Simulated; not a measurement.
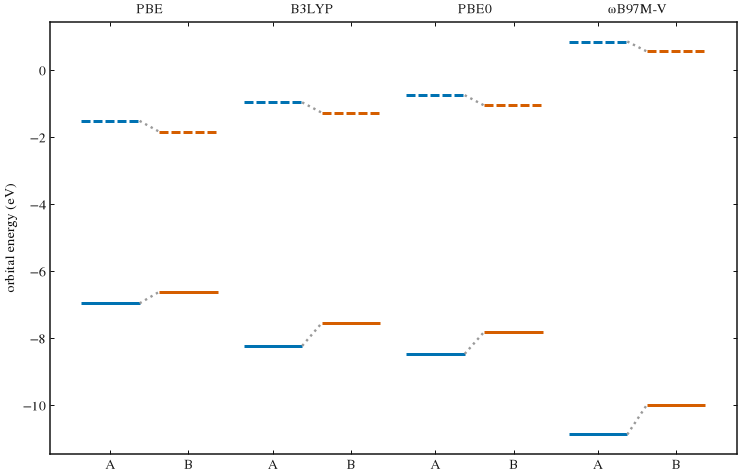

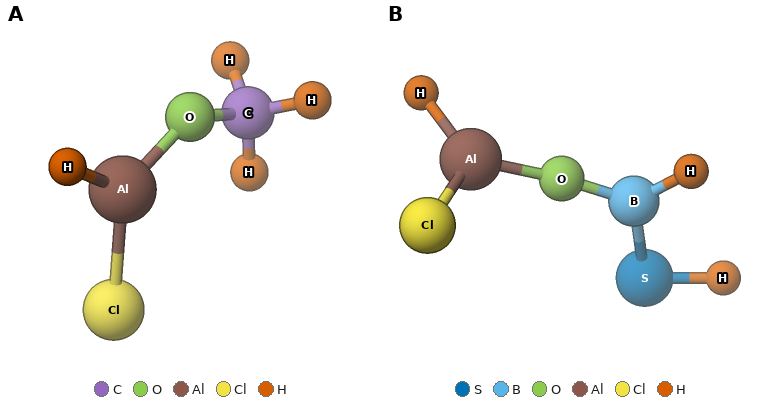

One change: A, CH₄AlClO (SMILES C[O][AlH][Cl]), becomes B, AlBH₃SOCl (SMILES SB[O][AlH][Cl]). CH₃ on O is replaced by BH₂S (bound through B). HOMO (solid) and LUMO (dashed) computed in def2-TZVPP at PBE0-D4/def2-TZVP geometries, both minima by their frequencies, gas phase. Empty levels above zero depend strongly on the basis.

Question: What does the change do to HOMO and LUMO?

Answer: PBE: the HOMO rises by 0.34 eV, the LUMO falls by 0.32 eV, and the separation goes from 5.44 to 4.78 eV. B3LYP: the HOMO rises by 0.68 eV, the LUMO falls by 0.31 eV, and the separation goes from 7.27 to 6.28 eV. PBE0: the HOMO rises by 0.66 eV, the LUMO falls by 0.31 eV, and the separation goes from 7.72 to 6.75 eV. ωB97M-V: the HOMO rises by 0.88 eV, the LUMO falls by 0.30 eV, and the separation goes from 11.73 to 10.55 eV.

Question: Do the functionals agree on the effect?

Answer: They agree on the direction for both levels; the HOMO shift lies between 0.34 and 0.88 eV and the LUMO shift between −0.32 and −0.30 eV, while the separations themselves differ by up to 6.3 eV between functionals.

Known limits of this run: one conformer of each flexible molecule.
